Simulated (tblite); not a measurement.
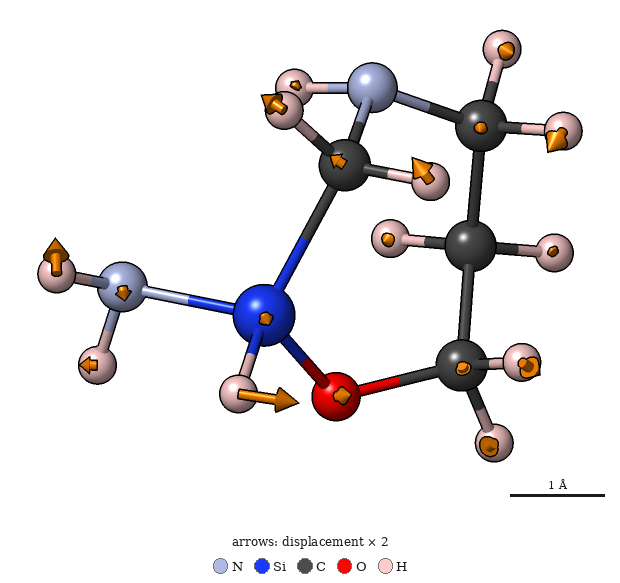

A relaxation of C4H12N2OSi. The starting structure is drawn; orange arrows show the displacements, magnified 2 times. The two geometries are superimposed by the best rigid fit.

Style: ball-and-stick. Shown at a tilt.

Level of theory: tblite 0.8.0, GFN2-xTB geometry optimisation, gas phase. 

Atoms of which element are displaced furthest, and by how much?

Hydrogen: up to 0.34 Å, against 0.11 Å for oxygen.

What did the optimiser do to the structure, and how much energy did it gain?

Over 65 geometry steps the energy falls by 6.33 kcal/mol. The largest move after the best rigid fit is that of an H atom, 0.34 Å. By element the largest moves are H 0.34 Å, O 0.11 Å, C 0.10 Å, N 0.09 Å, Si 0.08 Å. Near-neighbour distances that change, for instance: C–Si 1.873 → 1.912 Å, C–O 1.432 → 1.398 Å, C–N 1.484 → 1.461 Å, O–Si 1.645 → 1.625 Å. Among the angles between lasting bonds that change: N–Si–H 106.0° → 117.6°, Si–N–H 107.3° → 116.6°, Si–O–C 119.5° → 128.0°. Cost: 0.4 s on 1 thread of Arm Neoverse V2, on a shared host.
